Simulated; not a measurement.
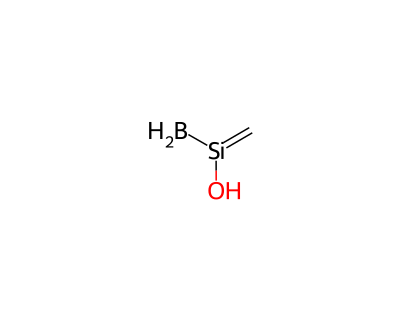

Simulated data, not a measurement (program: the program).

Skeletal drawing of a molecule.

Transcribe the drawing into SMILES.

B[Si](=C)O

What is the molecular formula?

CH5BOSi.

An optimisation with PBE0-D4/def2-TZVP gave a structure of which point group?

Cs.

Time and hardware: the PBE0-D4/def2-TZVP relaxation behind this (9 atoms in its input) took 33 s of wall time on 2 threads of Arm Neoverse V1. The host was shared, and the program was a development build.
